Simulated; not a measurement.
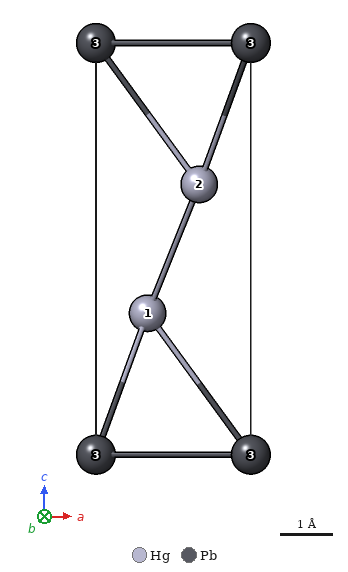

Starting structure of a crystal of Hg₂Pb (a generated structure, set up in P-3m1). A ball-and-stick model of the cell of the calculation, seen along the b axis.

All numbers below come from an electronic-structure code, DFT PBE, scalar-relativistic, plane waves, PAW.

Input
```yaml
crystal:
  lattice:
    - [3.4988907897, 0.0, 0.0]
    - [-1.7494453948, 3.0301283089, 0.0]
    - [0.0, 0.0, 8.0542194]
  atoms:
    - { symbol: Hg, position: [0.3333333333, 0.6666666667, 0.343494] }
    - { symbol: Hg, position: [0.6666666667, 0.3333333333, 0.656506] }
    - { symbol: Pb, position: [0.0, 0.0, 0.0] }
basis:
  ecutwfc: 420
kpoints:
  mp_grid: { grid: [18, 18, 6] }
hamiltonian:
  xc: pbe
scf:
  occupations: { method: fermi_dirac, width: 0.15 }
output:
  forces: true
  stress: true
  eigenvalues: true
relax:
  adjacent_minimum: "off"
  f_tol: 0.001
  max_steps: 60
  cell: { stress_tol: 0.01 }
```

Command:
```bash
dft run input.yaml --threads 1 --pin off --max-ram 3072MiB --backend cpu --events-out ev --progress --plain --runs-dir out
```

What does the optimiser find from here?

The energy falls by 1.1 meV per cell of the calculation in 4 accepted moves (6 points after the start). The largest force component goes from 0.007 to under 0.0001 eV/Å. Pressure: 0.09 GPa at the start and 0.00 GPa at the end. The line search rejected the trial step at point 3 of the run. The SCF was repeated once at an unchanged geometry on a basis and grid sized afresh for the cell, which shifted the energy by 0.1 meV per cell of the calculation at most. The largest moves relative to the cell, 0.005 Å, are those of Hg1 and Hg2. Hg1 goes along +c. Pb stays in place. Cell: a = b 3.499 → 3.525 Å (+0.8 %), c 8.054 → 7.958 Å (−1.2 %). Volume +0.3 %. Near-neighbour distances that change, for instance: Hg1–Hg1 3.499 → 3.525 Å, Pb3–Pb3 3.499 → 3.525 Å, Hg1–Hg2 3.231 → 3.209 Å, Hg1–Pb3 3.426 → 3.412 Å. The space group stays P-3m1 (No. 164). The run took 2.8 min on 1 thread of Arm Neoverse V2, with other jobs on the host, peak memory 0.66 GiB.

Step by step:

```json
{"step": "0", "E − E(0), meV/atom": "0.00", "largest force component, eV/Å": "0.0070", "pressure, GPa": "0.09", "volume, Å³/atom": "28.464", "note": ""}
{"step": "1", "E − E(0), meV/atom": "-0.13", "largest force component, eV/Å": "0.0031", "pressure, GPa": "0.02", "volume, Å³/atom": "28.533", "note": ""}
{"step": "2", "E − E(0), meV/atom": "-0.30", "largest force component, eV/Å": "0.0177", "pressure, GPa": "-0.02", "volume, Å³/atom": "28.566", "note": ""}
{"step": "3", "E − E(0), meV/atom": "-0.12", "largest force component, eV/Å": "0.0402", "pressure, GPa": "-0.07", "volume, Å³/atom": "28.629", "note": "rejected"}
{"step": "4", "E − E(0), meV/atom": "-0.35", "largest force component, eV/Å": "0.0004", "pressure, GPa": "0.00", "volume, Å³/atom": "28.549", "note": ""}
{"step": "5", "E − E(0), meV/atom": "-0.35", "largest force component, eV/Å": "0.0000", "pressure, GPa": "0.00", "volume, Å³/atom": "28.550", "note": ""}
{"step": "6", "E − E(0), meV/atom": "-0.37", "largest force component, eV/Å": "0.0001", "pressure, GPa": "0.00", "volume, Å³/atom": "28.550", "note": "same geometry, new basis"}
```

The structure at the end:

```xyz
3
Lattice="3.5254 0.0000 0.0000 -1.7627 3.0531 0.0000 0.0000 0.0000 7.9576" Properties=species:S:1:pos:R:3 pbc="T T T"
Hg    0.0000    2.0354    2.7382
Hg    1.7627    1.0177    5.2194
Pb    3.5254    0.0000    0.0000
```

After the run, drawn alike:

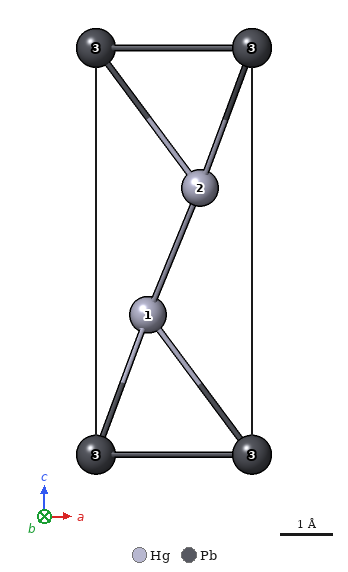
